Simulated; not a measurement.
C₂H₃F₃: single-point calculation

- system: C₂H₃F₃
- method: RKS B2PLYP/def2-TZVPP

The geometry comes from this level: PBE0-D4/def2-TZVPP.

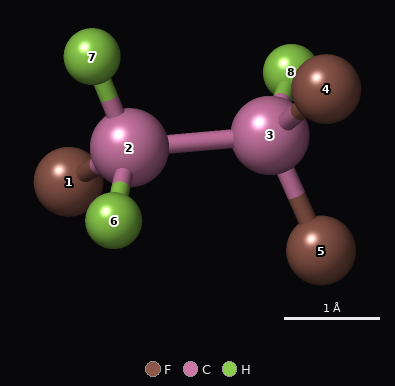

Figure 1. The input geometry (ball-and-stick view, seen at a tilt; atoms are numbered from 1 in the order of the input).

## Input
```yaml
crystal:
  periodic: [false, false, false]
  atoms:
    - { symbol: F, position_ang: [-1.58976074, -1.0973431, -0.09209409] }
    - { symbol: C, position_ang: [-1.02340004, 0.14985137, -0.0182296] }
    - { symbol: C, position_ang: [0.47213651, 0.02696749, -0.17472811] }
    - { symbol: F, position_ang: [0.99641667, 1.27616571, -0.23664958] }
    - { symbol: F, position_ang: [1.00773493, -0.59610691, 0.89827441] }
    - { symbol: H, position_ang: [-1.25208605, 0.59548758, 0.95267145] }
    - { symbol: H, position_ang: [-1.42304322, 0.77345513, -0.82082071] }
    - { symbol: H, position_ang: [0.76458195, -0.52629729, -1.07165377] }
basis:
  gaussian: { orbitals: def2-TZVPP }
hamiltonian:
  xc: { name: B2PLYP }
```

Hardware: 4 threads of Arm Neoverse V2, 24 GiB of memory available, shared host.

Command:
```bash
dft run input.yaml --threads 4 --pin off --max-ram 10240MiB --backend cpu --events-out ev --progress --plain --runs-dir out
```

## Output
```
Engine: dft, aarch64-unknown-linux-gnu
Functional definition: B2PLYP
  parameter a = 0.53
  parameter c = 0.27
  exchange = (1 - a)*b88_x + a*exact_x
  correlation = (1 - c)*lyp_c + c*(mp2_os + mp2_ss)
1248 factors; integrals over basis functions are off by at most 8.5e-4 eV
mean field evaluation 1: about -10260.2837 eV, gradient 3.5e1 eV
mean field evaluation 2: about -10260.3798 eV, gradient 3.5e1 eV
mean field evaluation 4: about -10262.2082 eV, gradient 3.8e0 eV
mean field evaluation 8: about -10262.2376 eV, gradient 9.7e-2 eV
mean field evaluation 16: about -10262.2377 eV, gradient 4.9e-5 eV
mean field -10262.23765963 eV, -377.1302779969 hartree, gradient 6.7e-6 eV, S^2 0.000000; 0 other end points of the search recorded, 0 dependent functions left out
5 core orbitals not correlated: weight in the atoms' cores, before any rotation towards them, 1.000 or more for the frozen orbitals, at most 0.000 for the correlated occupied ones
reference -10262.23778073 eV, -377.1302824472 hartree; 16, 16 occupied and 176, 176 virtual orbitals, 1248 factors
second order -34.74746079 eV of doubles, -0.00000000 eV of singles
Total energy: -10271.61959514 eV, -377.4750577676 hartree
```

## Results in brief

| quantity | value |
| --- | --- |
| outcome | converged |
| total energy | −10271.6196 eV |
| mean-field energy | −10262.2378 eV |
| SCF solution under orbital rotations | stable |
| wall time | 2.5 s (CPU time 9.4 s) |
| peak memory | 0.43 GiB |
